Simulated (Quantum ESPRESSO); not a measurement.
# 2H-MoS₂, 2 layers, AA' stacking: electron bands

2H-MoS₂, 2 layers, AA' stacking, a = 3.153 Å in the plane. These bands were computed with PBE in Quantum ESPRESSO. Dots are the computed points. Zero is the top of the valence band.

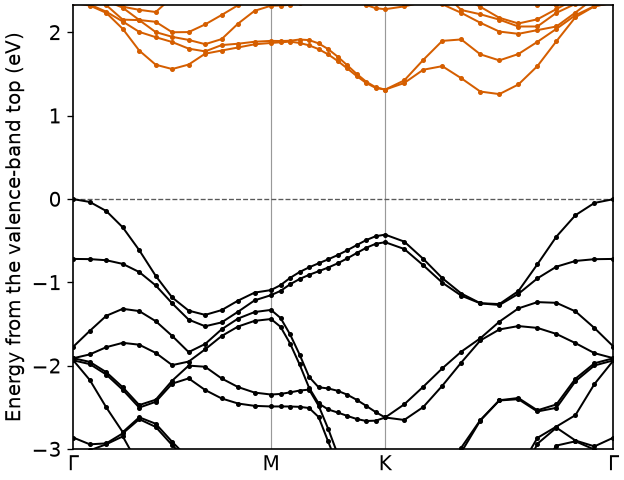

On the lines shown, the highest filled state is at Γ, the lowest empty one between Γ and K (about 50 % of the way from Γ). That makes an indirect gap of 1.26 eV. Vertical transitions start at 1.74 eV, at K. Gaps from PBE tend to fall short of measured ones, often by a third or more. Spin–orbit coupling isn't included.

Wall times in the study that this comes from, which may hold more runs than are used here (Quantum ESPRESSO's pw.x, PBE, MoS2, 6 atoms, cutoff 40 Ry), all on 4 MPI ranks of Arm Neoverse V2, shared host:

| run | k-mesh | wall time |
| --- | --- | --- |
| SCF | 12×12×1 | 29 s |
| bands at fixed density | – | 39 s |

Each time is that of one step. Some steps read the files of earlier runs, which need not all be listed here.

[This study's Quantum ESPRESSO runs used version 7.5.]
